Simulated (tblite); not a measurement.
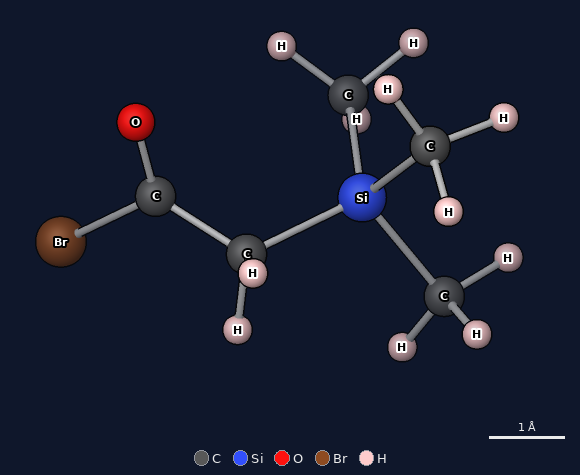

C$_{5}$H$_{11}$BrOSi, before the relaxation. Style: ball-and-stick. Shown face on.

These are results of GFN2-xTB geometry optimisation, gas phase (tblite), not measurements.

```xyz
19

C    -0.7555    1.8383    0.0792
Si   -0.2995    0.0432   -0.0494
C    -1.5319   -0.7245   -1.2379
C    -0.5248   -0.6920    1.6324
C     1.3813   -0.0968   -0.7543
C     2.4780   -0.3401    0.1796
O     2.8967    0.4862    0.9717
Br    3.3203   -2.0692    0.1231
H    -0.0784    2.4101    0.7212
H    -1.8363    1.8637    0.4447
H    -0.7720    2.2210   -0.9704
H    -1.6734    0.0416   -2.0289
H    -2.5250   -0.7958   -0.6965
H    -1.1712   -1.6930   -1.6313
H    -1.3424   -0.0986    2.1555
H     0.3522   -0.6063    2.3268
H    -0.9423   -1.7294    1.6163
H     1.3788   -0.8951   -1.5653
H     1.6358    0.8460   -1.3244
```

Question: Where does the relaxation end?

Answer: Br8 moves most after the best rigid fit: 1.22 Å. Largest moves by element: Br 1.22 Å, O 0.92 Å, H 0.89 Å, C 0.45 Å, Si 0.11 Å. Some distances before and after: Si2–C5 1.828 → 1.961 Å, C6–Br8 1.924 → 2.009 Å, C1–H10 1.141 → 1.086 Å, C5–H18 1.138 → 1.085 Å. Among the angles between lasting bonds that change: Si2–C5–C6 117.2° → 108.2°, Si2–C3–H12 104.6° → 112.0°, H18–C5–H19 103.1° → 110.4°. Among other motions, groups turn about Si2–C4 by about 40°, Si2–C5 by about 35°, Si2–C3 by about 20°. The energy falls by 20.7 kcal/mol in 181 geometry steps.

History of the run:

```tsv
step	E − E(0), kcal/mol
0	0.00
1	-9.19
2	-11.71
3	-13.37
4	-14.60
5	-15.47
6	-15.96
7	-16.29
8	-16.68
9	-16.95
10	-17.10
19	-18.49
28	-19.06
37	-19.61
46	-19.90
55	-20.06
64	-20.16
73	-20.23
82	-20.26
91	-20.30
100	-20.32
109	-20.37
118	-20.44
127	-20.55
136	-20.61
145	-20.68
154	-20.69
163	-20.71
172	-20.72
181	-20.73
```

Final geometry:

```xyz
19

C    -0.5334    1.9006    0.2535
Si   -0.4096    0.0262   -0.0442
C    -1.6607   -0.5970   -1.3375
C    -0.5397   -0.9655    1.5720
C     1.3316   -0.2869   -0.8906
C     2.3644    0.0778    0.0522
O     2.8428    1.1269    0.3176
Br    2.9655   -1.4988    1.1419
H     0.3590    2.2761    0.7469
H    -1.3842    2.1455    0.8818
H    -0.6455    2.4500   -0.6772
H    -1.5345   -0.1041   -2.2966
H    -2.6743   -0.4049   -1.0030
H    -1.5687   -1.6662   -1.5019
H    -1.5544   -0.9436    1.9588
H     0.1109   -0.5618    2.3428
H    -0.2649   -2.0072    1.4303
H     1.3961   -1.3256   -1.1959
H     1.3901    0.3676   -1.7589
```

After the run, drawn alike:

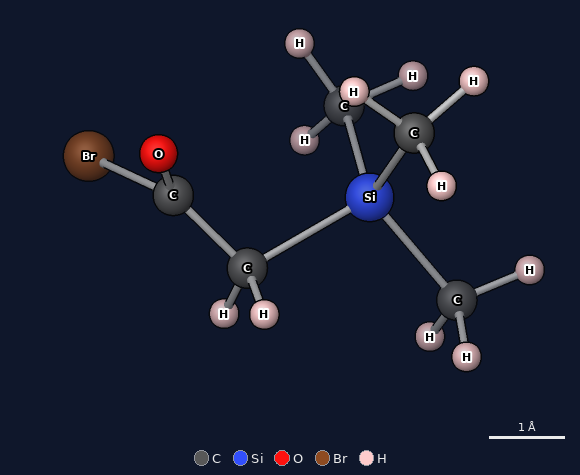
